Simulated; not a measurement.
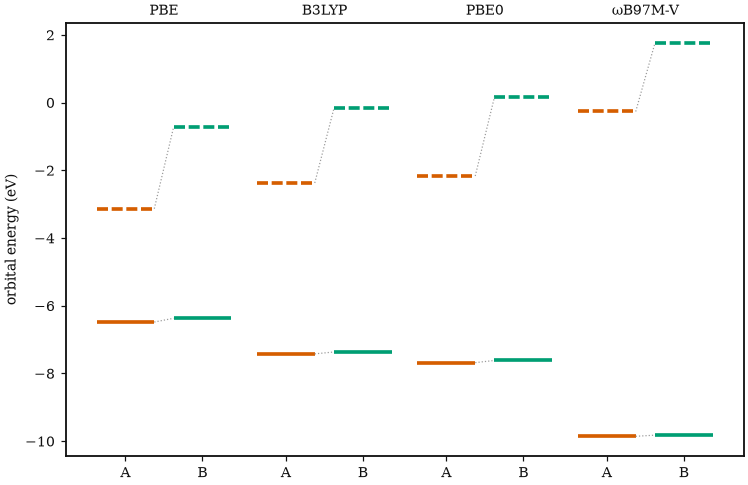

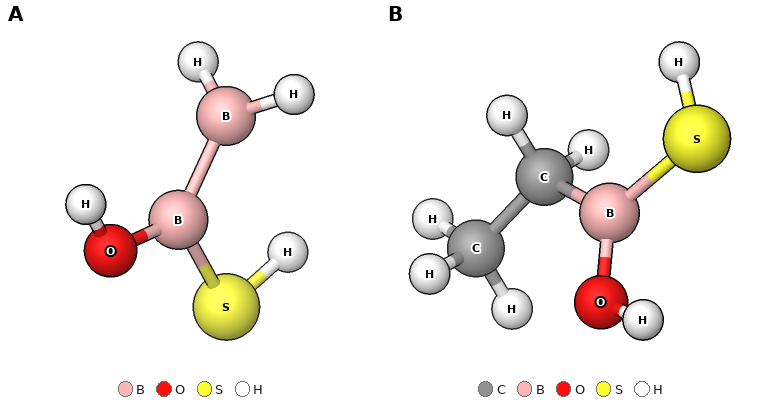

One change: A, B₂H₄SO (SMILES BB(O)S), becomes B, C₂H₇BOS (SMILES CCB(O)S). BH₂ on B is replaced by C₂H₅. HOMO (solid) and LUMO (dashed) computed in def2-TZVPP at PBE0-D4/def2-TZVP geometries, both minima by their frequencies, gas phase. Empty levels above zero depend strongly on the basis.

### What does the change do to HOMO and LUMO?

PBE: the HOMO rises by 0.11 eV, the LUMO rises by 2.40 eV, and the separation goes from 3.35 to 5.64 eV. B3LYP: the HOMO rises by 0.06 eV, the LUMO rises by 2.21 eV, and the separation goes from 5.05 to 7.20 eV. PBE0: the HOMO rises by 0.06 eV, the LUMO rises by 2.34 eV, and the separation goes from 5.51 to 7.79 eV. ωB97M-V: the HOMO rises by 0.03 eV, the LUMO rises by 2.02 eV, and the separation goes from 9.59 to 11.58 eV.

### Do the functionals agree on the effect?

They agree on the direction for both levels; the HOMO shift lies between 0.03 and 0.11 eV and the LUMO shift between 2.02 and 2.40 eV, while the separations themselves differ by up to 6.2 eV between functionals.

Known limits of this run: one conformer of each flexible molecule.
